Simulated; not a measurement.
## Geometry relaxation, with input and output: AlN (part 1 of 2)

System: AlN (slab, 4 atoms in the cell).
Method: DFT PBE+D3(BJ), scalar-relativistic, plane waves, PAW, PAW set soft_1, no spin polarisation.

The input holds or restrains some coordinates. Forces given for the steps count only the free coordinates.

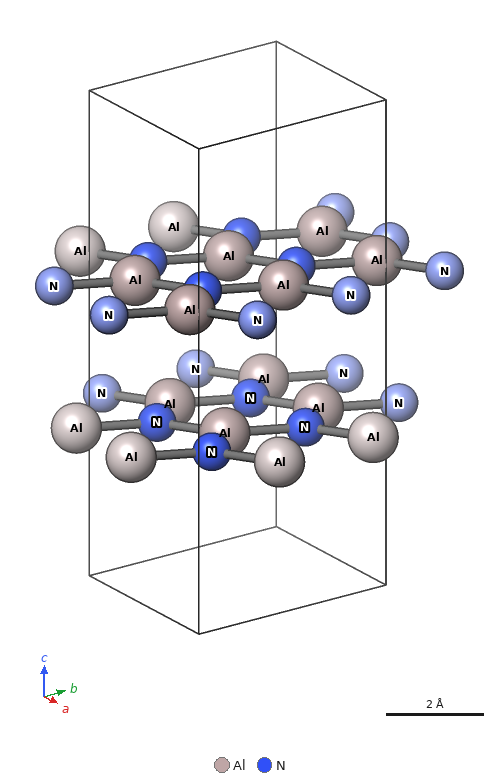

Figure 1. The starting structure (ball-and-stick view of the 2 × 2 repeat of the cell, with the vacuum cut short, seen slightly off an axis; neighbours outside the cell are drawn fainter). An atom can appear more than once, as a periodic image. Near neighbours in the periodic cell (some may lie outside the picture): Al has 3 N at 1.80 Å; N has 3 Al at 1.80 Å.

The input:
```yaml
crystal:
  lattice:
    - [3.1210850423, 0.0, 0.0]
    - [-1.5605425212, 2.702938934, 0.0]
    - [0.0, 0.0, 17.5]
  atoms:
    - { symbol: Al, position: [0.3333333333, 0.6666666667, 0.2571428571] }
    - { symbol: "N", position: [0.6666666667, 0.3333333333, 0.2558854508] }
    - { symbol: Al, position: [0.8333333333, 1.0, 0.4445319061] }
    - { symbol: "N", position: [0.5, 1.3333333333, 0.4457887682] }
basis:
  ecutwfc: 420
kpoints:
  mp_grid: { grid: [9, 9, 1] }
hamiltonian:
  xc: pbe
  pseudopotentials: { kind: paw, paw: { folder: soft_1 } }
  dispersion: d3bj
scf:
  occupations: { method: gaussian, width: 0.05 }
output:
  forces: true
  eigenvalues: true
  write_density: true
  write_potential: true
  elf: true
  volumetric_format: npy
relax:
  adjacent_minimum: "off"
  f_tol: 0.003
  max_steps: 20
  constraints: [{ site: 0 }, { sites: [1, 2, 3], fix: xy }]
efield:
  axis: 3
  dipole_correction: true
  ramp_width: 0.04
```

Command:
```bash
dft run input.yaml --threads 1 --pin off --max-ram 3072MiB --backend cpu --events-out ev --progress --plain --runs-dir out
```

The program's output:
```
Engine: dft, x86_64-unknown-linux-gnu
Pseudopotentials: kind: paw
Pseudopotential: Al, paw, valence charge 3, recommended cutoff 420 eV (normal), [file]
Pseudopotential: N, paw, valence charge 5, recommended cutoff 420 eV (normal), [file]
Functional definition: PBE
  parameter kappa = 0.804
  parameter beta = 0.06672455060314922
  exchange = pbe_x(kappa = kappa, mu = beta*pi^2/3)
  correlation = pbe_c(beta = beta)
Crystal: 4 atoms, lattice volume = 147.632 Å³
Basis set: ecut = 420 eV, 2855 PW (Γ), exchange–correlation on 48×48×240 points (8 copies of the dense FFT grid, shifted against one another)
Bands: 12, of which v1, the nominal top of the filled ones, is band 8 counted from 1 (7 counted from 0)
Symmetry: 1 space group operations
k-points: 41 of 81 (time reversal used)
Non-local potential: Al, projectors of the file, l = 0: 2, l = 1: 2, l = 2: 1
Non-local potential: N, projectors of the file, l = 0: 2, l = 1: 2, l = 2: 1
PAW form: soft (Blöchl's): semilocal exchange-correlation on the pseudo side does not see the compensation charge
PAW one-centre angular grid: Al, 110 points (default); XC on 64 Gauss nodes
PAW one-centre angular grid: N, 110 points (default); XC on 64 Gauss nodes
Initial density: superposition of atomic densities (neutral atoms: chi_scale 0, normalization atom)
Initial wavefunctions: pseudopotential atomic-orbital guess
Functional: x = pbe(κ = 0.804, μ = 0.2195149727645171), c = pbe(β = 0.06672455060314922)
SCF iter   1: F=—  HF=-1854.202846 eV  |F-HF|=—  |Δ(HF+E_count)|=         —  Δρ=1.10e-1  dr2=2.42e1  ethr=3.10e-3  p=-0.000 e·Å  D=-1.83e-6 V/Å  ΔV_dip=0.00 eV  dr2_dipole=1.43e-12  V_vac-E_F(+/−)=9.30/9.30 eV  ⟨swp⟩=6.9  Hψ=3780  notcnv=0
efield: sawtooth ramp at fractional position 0.8308 (placed from the atoms, in the widest stretch of the axis that holds none; the zero of the levels goes with the place), width 0.0400; the density the first Hamiltonian is built on has a dipole p = -0.000 e·Å; the dipole correction subtracts the counter field D = -1.83e-6 V/Å, which shifts the + side's vacuum level by +0.00 eV against the − side's; the planar-averaged density in the ramp window peaks in size at 3.6e-6 e/Å³
preconditioner: auto → none  [insulator: Δε(μ)=4.921 eV  Ē_g=13.602 eV  σ=0.050 eV  W_gap=1.00  n_scr=10 (ndim 8)  ℏωp=12.2 eV  f_vac=0.529  D(μ)=0.00/eV (n_scr^D=0)  ε∞_Penn≈1.8]
SCF iter   2: F=—  HF=-1848.737171 eV  |F-HF|=—  |Δ(HF+E_count)|=    5.47e0  Δρ=7.49e-2  dr2=6.33e0  ethr=3.10e-3  p=-0.000 e·Å  D=-8.92e-7 V/Å  ΔV_dip=0.00 eV  dr2_dipole=4.32e-11  V_vac-E_F(+/−)=3.43/3.43 eV  ⟨swp⟩=4.6  Hψ=2018  notcnv=0
SCF iter   3: F=—  HF=-1847.038389 eV  |F-HF|=—  |Δ(HF+E_count)|=    1.70e0  Δρ=1.68e-2  dr2=2.90e-1  ethr=3.10e-3  p=0.000 e·Å  D=2.01e-6 V/Å  ΔV_dip=-0.00 eV  dr2_dipole=4.17e-11  V_vac-E_F(+/−)=4.86/4.86 eV  ⟨swp⟩=3.3  Hψ=1458  notcnv=0
SCF iter   4: F=—  HF=-1847.012976 eV  |F-HF|=—  |Δ(HF+E_count)|=   2.54e-2  Δρ=4.68e-3  dr2=1.63e-1  ethr=1.81e-3  p=0.000 e·Å  D=1.75e-5 V/Å  ΔV_dip=-0.00 eV  dr2_dipole=1.57e-9  V_vac-E_F(+/−)=3.23/3.23 eV  ⟨swp⟩=4.0  Hψ=1290  notcnv=0
SCF iter   5: F=—  HF=-1846.973137 eV  |F-HF|=—  |Δ(HF+E_count)|=   3.98e-2  Δρ=2.42e-3  dr2=1.64e-2  ethr=1.02e-3  p=0.000 e·Å  D=3.26e-6 V/Å  ΔV_dip=-0.00 eV  dr2_dipole=6.29e-12  V_vac-E_F(+/−)=3.71/3.71 eV  ⟨swp⟩=3.0  Hψ=897  notcnv=0
SCF iter   6: F=—  HF=-1846.968317 eV  |F-HF|=—  |Δ(HF+E_count)|=   4.82e-3  Δρ=4.69e-4  dr2=4.89e-4  ethr=1.03e-4  p=0.000 e·Å  D=5.12e-6 V/Å  ΔV_dip=-0.00 eV  dr2_dipole=4.58e-11  V_vac-E_F(+/−)=3.95/3.95 eV  ⟨swp⟩=3.1  Hψ=900  notcnv=0
SCF iter   7: F=—  HF=-1846.968180 eV  |F-HF|=—  |Δ(HF+E_count)|=   1.36e-4  Δρ=5.84e-5  dr2=1.31e-5  ethr=3.05e-6  p=-0.000 e·Å  D=-7.93e-6 V/Å  ΔV_dip=0.00 eV  dr2_dipole=6.77e-10  V_vac-E_F(+/−)=3.99/3.99 eV  ⟨swp⟩=2.4  Hψ=778  notcnv=0
SCF iter   8: F=—  HF=-1846.968146 eV  |F-HF|=—  |Δ(HF+E_count)|=   3.48e-5  Δρ=7.01e-6  dr2=1.35e-7  ethr=1.41e-9  p=0.000 e·Å  D=2.65e-5 V/Å  ΔV_dip=-0.00 eV  dr2_dipole=3.87e-9  V_vac-E_F(+/−)=4.00/4.00 eV  ⟨swp⟩=12.5  Hψ=5552  notcnv=0
SCF iter   9: F=-1846.968145 eV  HF=-1846.968146 eV  |F-HF|=1.28e-7  |Δ(HF+E_count)|=   1.29e-8  Δρ=2.73e-6  dr2=9.21e-8  ethr=8.41e-10  p=-0.000 e·Å  D=-7.87e-5 V/Å  ΔV_dip=0.00 eV  dr2_dipole=4.61e-8  V_vac-E_F(+/−)=4.00/4.00 eV  ⟨swp⟩=7.5  Hψ=3406  notcnv=0
SCF 1 converged in 9 iterations: F = -1846.968145 eV  dr2 = 9.21e-8
  greatest PAW one-centre occupation: 0.793 electrons in one spin orbital (limit 2), on the N atom at site 1 (counted from 0), in its partial waves of l = 0
relax step   1: F+E_penalty+E_count = -1846.96814544 eV  Δ(F+E_penalty+E_count) = +0.000e0 eV  max|allowed force component| = 1.117e-1 eV/Å  Δτ_max = 0.0000 Å  (9 SCF iters, dr2 threshold 2.25e-7 eV, accepted)
Initial density: handed on by an earlier stage of this run
Initial wavefunctions: those handed on with the density
iter 1 solved again at ethr=2.69e-3 eV; its pass at ethr=3.10e-3 eV (dr2=4.31e-1 eV) is discarded
SCF iter   1: F=—  HF=-1847.104308 eV  |F-HF|=—  |Δ(HF+E_count)|=         —  Δρ=1.25e-2  dr2=4.38e-1  ethr=2.69e-3  p=-0.000 e·Å  D=-7.76e-5 V/Å  ΔV_dip=0.00 eV  dr2_dipole=8.08e-3  V_vac-E_F(+/−)=4.06/4.06 eV  ⟨swp⟩=1.0  Hψ=3488  notcnv=0
efield: sawtooth ramp at fractional position 0.8308 (handed on by an earlier solve), width 0.0400; the density the first Hamiltonian is built on has a dipole p = -0.000 e·Å; the dipole correction subtracts the counter field D = -7.76e-5 V/Å, which shifts the + side's vacuum level by +0.00 eV against the − side's; the planar-averaged density in the ramp window peaks in size at 3.5e-6 e/Å³
preconditioner: auto → none  [insulator: Δε(μ)=2.310 eV  Ē_g=10.655 eV  σ=0.050 eV  W_gap=1.00  n_scr=10 (ndim 8)  ℏωp=12.2 eV  f_vac=0.552  D(μ)=0.00/eV (n_scr^D=0)  ε∞_Penn≈2.3]
SCF iter   2: F=—  HF=-1847.023649 eV  |F-HF|=—  |Δ(HF+E_count)|=   8.07e-2  Δρ=4.20e-3  dr2=1.47e-1  ethr=2.69e-3  p=-0.057 e·Å  D=-7.04e-2 V/Å  ΔV_dip=1.23 eV  dr2_dipole=2.68e-2  V_vac-E_F(+/−)=5.13/3.90 eV  ⟨swp⟩=2.7  Hψ=1327  notcnv=0
SCF iter   3: F=—  HF=-1846.987187 eV  |F-HF|=—  |Δ(HF+E_count)|=   3.65e-2  Δρ=3.30e-3  dr2=1.65e-2  ethr=9.21e-4  p=0.008 e·Å  D=9.79e-3 V/Å  ΔV_dip=-0.17 eV  dr2_dipole=9.25e-4  V_vac-E_F(+/−)=4.08/4.25 eV  ⟨swp⟩=2.6  Hψ=1381  notcnv=0
SCF iter   4: F=—  HF=-1846.988775 eV  |F-HF|=—  |Δ(HF+E_count)|=   1.59e-3  Δρ=1.68e-3  dr2=7.41e-3  ethr=1.03e-4  p=-0.007 e·Å  D=-8.11e-3 V/Å  ΔV_dip=0.14 eV  dr2_dipole=1.77e-3  V_vac-E_F(+/−)=4.12/3.98 eV  ⟨swp⟩=2.3  Hψ=933  notcnv=0
SCF iter   5: F=—  HF=-1846.987327 eV  |F-HF|=—  |Δ(HF+E_count)|=   1.45e-3  Δρ=7.00e-4  dr2=2.98e-4  ethr=4.63e-5  p=0.008 e·Å  D=9.79e-3 V/Å  ΔV_dip=-0.17 eV  dr2_dipole=1.62e-6  V_vac-E_F(+/−)=3.98/4.15 eV  ⟨swp⟩=2.4  Hψ=860  notcnv=0
SCF iter   6: F=—  HF=-1846.987527 eV  |F-HF|=—  |Δ(HF+E_count)|=   2.00e-4  Δρ=7.56e-5  dr2=8.29e-6  ethr=1.86e-6  p=0.009 e·Å  D=1.11e-2 V/Å  ΔV_dip=-0.19 eV  dr2_dipole=2.54e-9  V_vac-E_F(+/−)=3.96/4.16 eV  ⟨swp⟩=2.0  Hψ=828  notcnv=0
SCF iter   7: F=—  HF=-1846.987534 eV  |F-HF|=—  |Δ(HF+E_count)|=   6.52e-6  Δρ=4.04e-5  dr2=2.63e-6  ethr=5.18e-8  p=0.009 e·Å  D=1.11e-2 V/Å  ΔV_dip=-0.19 eV  dr2_dipole=2.30e-9  V_vac-E_F(+/−)=3.96/4.15 eV  ⟨swp⟩=2.0  Hψ=810  notcnv=0
SCF iter   8: F=-1846.987533 eV  HF=-1846.987533 eV  |F-HF|=6.22e-8  |Δ(HF+E_count)|=   4.52e-7  Δρ=1.05e-5  dr2=1.13e-7  ethr=4.88e-9  p=0.009 e·Å  D=1.10e-2 V/Å  ΔV_dip=-0.19 eV  dr2_dipole=1.85e-9  V_vac-E_F(+/−)=3.96/4.15 eV  ⟨swp⟩=9.4  Hψ=4364  notcnv=0
SCF 2 converged in 8 iterations: F = -1846.987533 eV  dr2 = 1.13e-7
relax step   2: F+E_penalty+E_count = -1846.98753344 eV  Δ(F+E_penalty+E_count) = -1.939e-2 eV  max|allowed force component| = 1.180e-1 eV/Å  Δτ_max = 0.1942 Å  (8 SCF iters, dr2 threshold 7.80e-7 eV, accepted)
iter 1 solved again at ethr=4.31e-4 eV; its pass at ethr=3.10e-3 eV (dr2=6.90e-2 eV) is discarded
SCF iter   1: F=—  HF=-1847.011353 eV  |F-HF|=—  |Δ(HF+E_count)|=         —  Δρ=5.04e-3  dr2=6.97e-2  ethr=4.31e-4  p=0.009 e·Å  D=1.10e-2 V/Å  ΔV_dip=-0.19 eV  dr2_dipole=7.15e-3  V_vac-E_F(+/−)=3.97/4.16 eV  ⟨swp⟩=1.0  Hψ=2891  notcnv=0
efield: sawtooth ramp at fractional position 0.8308 (handed on by an earlier solve), width 0.0400; the density the first Hamiltonian is built on has a dipole p = 0.009 e·Å; the dipole correction subtracts the counter field D = 1.10e-2 V/Å, which shifts the + side's vacuum level by -0.19 eV against the − side's; the planar-averaged density in the ramp window peaks in size at 4.2e-6 e/Å³
preconditioner: auto → none  [insulator: Δε(μ)=2.289 eV  Ē_g=10.617 eV  σ=0.050 eV  W_gap=1.00  n_scr=10 (ndim 8)  ℏωp=12.2 eV  f_vac=0.553  D(μ)=0.00/eV (n_scr^D=0)  ε∞_Penn≈2.3]
SCF iter   2: F=—  HF=-1847.000445 eV  |F-HF|=—  |Δ(HF+E_count)|=   1.09e-2  Δρ=1.64e-3  dr2=2.80e-2  ethr=4.31e-4  p=-0.045 e·Å  D=-5.52e-2 V/Å  ΔV_dip=0.97 eV  dr2_dipole=1.37e-2  V_vac-E_F(+/−)=4.61/3.64 eV  ⟨swp⟩=3.3  Hψ=1308  notcnv=0
SCF iter   3: F=—  HF=-1846.991505 eV  |F-HF|=—  |Δ(HF+E_count)|=   8.94e-3  Δρ=1.40e-3  dr2=3.05e-3  ethr=1.75e-4  p=-0.001 e·Å  D=-1.59e-3 V/Å  ΔV_dip=0.03 eV  dr2_dipole=1.39e-4  V_vac-E_F(+/−)=4.08/4.05 eV  ⟨swp⟩=2.9  Hψ=1419  notcnv=0
SCF iter   4: F=—  HF=-1846.991435 eV  |F-HF|=—  |Δ(HF+E_count)|=   7.01e-5  Δρ=6.70e-4  dr2=6.52e-4  ethr=1.90e-5  p=-0.002 e·Å  D=-2.84e-3 V/Å  ΔV_dip=0.05 eV  dr2_dipole=2.57e-5  V_vac-E_F(+/−)=4.04/3.99 eV  ⟨swp⟩=2.0  Hψ=738  notcnv=0
SCF iter   5: F=—  HF=-1846.991338 eV  |F-HF|=—  |Δ(HF+E_count)|=   9.64e-5  Δρ=2.74e-4  dr2=4.51e-5  ethr=4.07e-6  p=0.000 e·Å  D=1.83e-4 V/Å  ΔV_dip=-0.00 eV  dr2_dipole=4.44e-8  V_vac-E_F(+/−)=4.02/4.03 eV  ⟨swp⟩=2.5  Hψ=776  notcnv=0
SCF iter   6: F=—  HF=-1846.991375 eV  |F-HF|=—  |Δ(HF+E_count)|=   3.71e-5  Δρ=3.27e-5  dr2=1.24e-6  ethr=2.82e-7  p=0.001 e·Å  D=7.63e-4 V/Å  ΔV_dip=-0.01 eV  dr2_dipole=2.53e-8  V_vac-E_F(+/−)=4.01/4.03 eV  ⟨swp⟩=2.3  Hψ=740  notcnv=0
SCF iter   7: F=-1846.991377 eV  HF=-1846.991377 eV  |F-HF|=6.82e-8  |Δ(HF+E_count)|=   1.25e-6  Δρ=1.02e-5  dr2=1.77e-7  ethr=5.44e-9  p=0.001 e·Å  D=8.20e-4 V/Å  ΔV_dip=-0.01 eV  dr2_dipole=6.13e-13  V_vac-E_F(+/−)=4.01/4.03 eV  ⟨swp⟩=12.9  Hψ=4355  notcnv=0
SCF 3 converged in 7 iterations: F = -1846.991377 eV  dr2 = 1.77e-7
  greatest PAW one-centre occupation: 0.793 electrons in one spin orbital (limit 2), on the N atom at site 3 (counted from 0), in its partial waves of l = 0
relax step   3: F+E_penalty+E_count = -1846.99137657 eV  Δ(F+E_penalty+E_count) = -3.843e-3 eV  max|allowed force component| = 1.087e-2 eV/Å  Δτ_max = 0.0736 Å  (7 SCF iters, dr2 threshold 8.71e-7 eV, accepted)
SCF iter   1: F=—  HF=-1846.998149 eV  |F-HF|=—  |Δ(HF+E_count)|=         —  Δρ=2.84e-3  dr2=2.26e-2  ethr=1.45e-3  p=0.001 e·Å  D=8.20e-4 V/Å  ΔV_dip=-0.01 eV  dr2_dipole=1.23e-3  V_vac-E_F(+/−)=4.02/4.03 eV  ⟨swp⟩=3.4  Hψ=1677  notcnv=0
efield: sawtooth ramp at fractional position 0.8308 (handed on by an earlier solve), width 0.0400; the density the first Hamiltonian is built on has a dipole p = 0.001 e·Å; the dipole correction subtracts the counter field D = 8.20e-4 V/Å, which shifts the + side's vacuum level by -0.01 eV against the − side's; the planar-averaged density in the ramp window peaks in size at 4.9e-6 e/Å³
preconditioner: auto → none  [insulator: Δε(μ)=2.303 eV  Ē_g=10.603 eV  σ=0.050 eV  W_gap=1.00  n_scr=10 (ndim 8)  ℏωp=12.2 eV  f_vac=0.552  D(μ)=0.00/eV (n_scr^D=0)  ε∞_Penn≈2.3]
SCF iter   2: F=—  HF=-1846.994289 eV  |F-HF|=—  |Δ(HF+E_count)|=   3.86e-3  Δρ=8.89e-4  dr2=8.42e-3  ethr=1.41e-4  p=-0.022 e·Å  D=-2.66e-2 V/Å  ΔV_dip=0.47 eV  dr2_dipole=2.77e-3  V_vac-E_F(+/−)=4.35/3.88 eV  ⟨swp⟩=2.5  Hψ=1207  notcnv=0
SCF iter   3: F=—  HF=-1846.991964 eV  |F-HF|=—  |Δ(HF+E_count)|=   2.32e-3  Δρ=7.82e-4  dr2=9.20e-4  ethr=5.26e-5  p=-0.001 e·Å  D=-1.73e-3 V/Å  ΔV_dip=0.03 eV  dr2_dipole=3.92e-5  V_vac-E_F(+/−)=4.06/4.03 eV  ⟨swp⟩=3.0  Hψ=968  notcnv=0
SCF iter   4: F=—  HF=-1846.992000 eV  |F-HF|=—  |Δ(HF+E_count)|=   3.68e-5  Δρ=3.71e-4  dr2=2.73e-4  ethr=5.75e-6  p=-0.003 e·Å  D=-3.75e-3 V/Å  ΔV_dip=0.07 eV  dr2_dipole=3.92e-5  V_vac-E_F(+/−)=4.05/3.98 eV  ⟨swp⟩=2.0  Hψ=749  notcnv=0
SCF iter   5: F=—  HF=-1846.991961 eV  |F-HF|=—  |Δ(HF+E_count)|=   3.91e-5  Δρ=1.57e-4  dr2=1.44e-5  ethr=1.71e-6  p=-0.001 e·Å  D=-7.05e-4 V/Å  ΔV_dip=0.01 eV  dr2_dipole=3.49e-9  V_vac-E_F(+/−)=4.03/4.01 eV  ⟨swp⟩=3.0  Hψ=798  notcnv=0
SCF iter   6: F=—  HF=-1846.991960 eV  |F-HF|=—  |Δ(HF+E_count)|=   1.38e-6  Δρ=1.76e-5  dr2=4.23e-7  ethr=8.99e-8  p=-0.000 e·Å  D=-5.20e-4 V/Å  ΔV_dip=0.01 eV  dr2_dipole=1.85e-8  V_vac-E_F(+/−)=4.02/4.01 eV  ⟨swp⟩=2.6  Hψ=773  notcnv=0
SCF iter   7: F=—  HF=-1846.991940 eV  |F-HF|=—  |Δ(HF+E_count)|=   1.96e-5  Δρ=7.77e-6  dr2=1.05e-7  ethr=2.64e-9  p=-0.000 e·Å  D=-4.33e-4 V/Å  ΔV_dip=0.01 eV  dr2_dipole=1.03e-9  V_vac-E_F(+/−)=4.02/4.01 eV  ⟨swp⟩=2.0  Hψ=759  notcnv=0
SCF iter   8: F=-1846.991940 eV  HF=-1846.991940 eV  |F-HF|=5.99e-10  |Δ(HF+E_count)|=   4.26e-9  Δρ=2.17e-6  dr2=6.48e-9  ethr=5.62e-11  p=-0.000 e·Å  D=-4.58e-4 V/Å  ΔV_dip=0.01 eV  dr2_dipole=7.03e-11  V_vac-E_F(+/−)=4.02/4.01 eV  ⟨swp⟩=8.3  Hψ=4039  notcnv=0
SCF 4 converged in 8 iterations: F = -1846.991940 eV  dr2 = 6.48e-9
  greatest PAW one-centre occupation: 0.792 electrons in one spin orbital (limit 2), on the N atom at site 1 (counted from 0), in its partial waves of l = 0
relax step   4: F+E_penalty+E_count = -1846.99194037 eV  Δ(F+E_penalty+E_count) = -5.638e-4 eV  max|allowed force component| = 1.047e-2 eV/Å  Δτ_max = 0.0437 Å  (8 SCF iters, accepted)
```

Run time: the PBE+D3(BJ) relaxation behind this (4 atoms in its input) took 52 s of wall time on one thread of AMD EPYC 7R43 (Zen 3), with a peak memory of 0.45 GiB. The host was shared with other jobs. The program was a development build.
